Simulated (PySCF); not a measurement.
# C7H14GeO (SMILES CC(C)OC1=C[CH2][GeH2][CH2]1): what the fields show

```json
{"atom": "C", "x (Å)": "-2.3004", "y (Å)": "-0.1170", "z (Å)": "1.0112"}
{"atom": "C", "x (Å)": "-1.7774", "y (Å)": "0.0347", "z (Å)": "-0.4070"}
{"atom": "C", "x (Å)": "-2.7503", "y (Å)": "0.7583", "z (Å)": "-1.3149"}
{"atom": "O", "x (Å)": "-0.5791", "y (Å)": "0.7998", "z (Å)": "-0.4200"}
{"atom": "C", "x (Å)": "0.5967", "y (Å)": "0.2288", "z (Å)": "-0.0912"}
{"atom": "C", "x (Å)": "0.8147", "y (Å)": "-1.0615", "z (Å)": "0.2468"}
{"atom": "C", "x (Å)": "2.2064", "y (Å)": "-1.5358", "z (Å)": "0.5611"}
{"atom": "Ge", "x (Å)": "3.2922", "y (Å)": "0.0857", "z (Å)": "0.2904"}
{"atom": "C", "x (Å)": "1.7372", "y (Å)": "1.2064", "z (Å)": "-0.1431"}
{"atom": "H", "x (Å)": "-2.5457", "y (Å)": "0.8715", "z (Å)": "1.4289"}
{"atom": "H", "x (Å)": "-3.2109", "y (Å)": "-0.7347", "z (Å)": "1.0239"}
{"atom": "H", "x (Å)": "-1.5546", "y (Å)": "-0.5907", "z (Å)": "1.6648"}
{"atom": "H", "x (Å)": "-1.5620", "y (Å)": "-0.9622", "z (Å)": "-0.8348"}
{"atom": "H", "x (Å)": "-3.7089", "y (Å)": "0.2215", "z (Å)": "-1.3632"}
{"atom": "H", "x (Å)": "-2.3414", "y (Å)": "0.8403", "z (Å)": "-2.3321"}
{"atom": "H", "x (Å)": "-2.9379", "y (Å)": "1.7748", "z (Å)": "-0.9368"}
{"atom": "H", "x (Å)": "-0.0090", "y (Å)": "-1.7784", "z (Å)": "0.3012"}
{"atom": "H", "x (Å)": "2.5280", "y (Å)": "-2.3562", "z (Å)": "-0.1026"}
{"atom": "H", "x (Å)": "2.2958", "y (Å)": "-1.9163", "z (Å)": "1.5929"}
{"atom": "H", "x (Å)": "4.2899", "y (Å)": "-0.0291", "z (Å)": "-0.8778"}
{"atom": "H", "x (Å)": "4.0465", "y (Å)": "0.5521", "z (Å)": "1.5498"}
{"atom": "H", "x (Å)": "1.5770", "y (Å)": "2.0214", "z (Å)": "0.5810"}
{"atom": "H", "x (Å)": "1.7972", "y (Å)": "1.6728", "z (Å)": "-1.1392"}
```

Geometry: PBE0-D3(BJ)/def2-SVP.

These are results of PySCF 2.14.0, wB97X-D/def2-SVPD, SCF density, gas phase, not measurements.

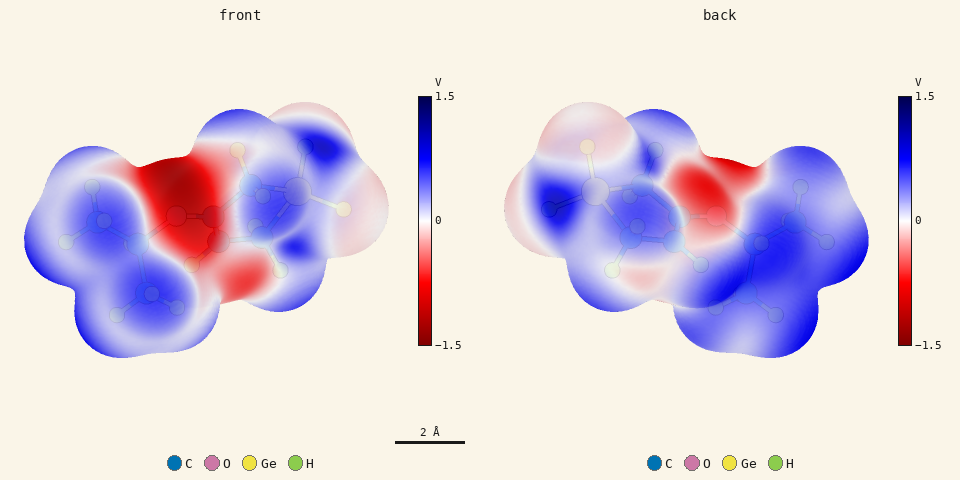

Figure 1. The electrostatic potential painted on the density surface at 0.002 e/bohr³, seen from the front and from behind; the colour scale runs from red (negative) to blue (positive).

Q: Where is the surface potential most negative and most positive?

A: The most negative region (about −1.2 V) lies over O4, the most positive (about +0.9 V) over Ge8. O4 is a likely acceptor of a hydrogen bond.

Q: How polar is the molecule by this calculation?

A: Its dipole moment is 1.26 D.

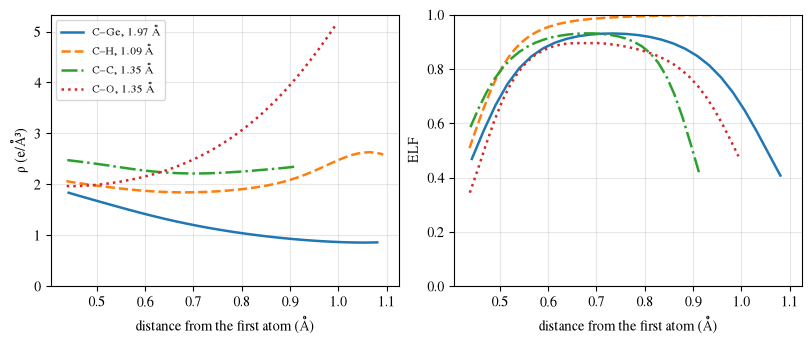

Figure 2. Electron density and ELF along straight lines between neighbouring atoms. The curves leave out the atomic cores.

Q: Compare the contacts.

A: C–Ge (1.97 Å): ρ at the midpoint is about 0.87 e/Å³; the ELF peaks at about 0.95 in the valence shell of C, 0.7 Å from its nucleus, and is about 0.70 at the midpoint.
C–H (1.09 Å): the density is about 1.9 e/Å³ at the midpoint; the ELF climbs to about 1 towards the hydrogen, as it does in any bond to H: an ordinary covalent bond to hydrogen.
C–C (1.35 Å): ρ is about 2.2 e/Å³ halfway; the ELF peaks at about 0.95 between the atoms; localised, covalent bonding.
C–O (1.35 Å): ρ at the midpoint is about 2.4 e/Å³, with its minimum of 2 e/Å³ about 0.5 Å from C; the ELF peaks at about 0.90 between the atoms; a shared but strongly polarised pair.

Timing: the TDDFT wB97X-D/def2-SVPD run behind this (23 atoms in its input) took 4.2 min (wall time) on one thread of Arm Neoverse V1, with a peak memory of 1.7 GiB. The host was shared, so the time is rough.
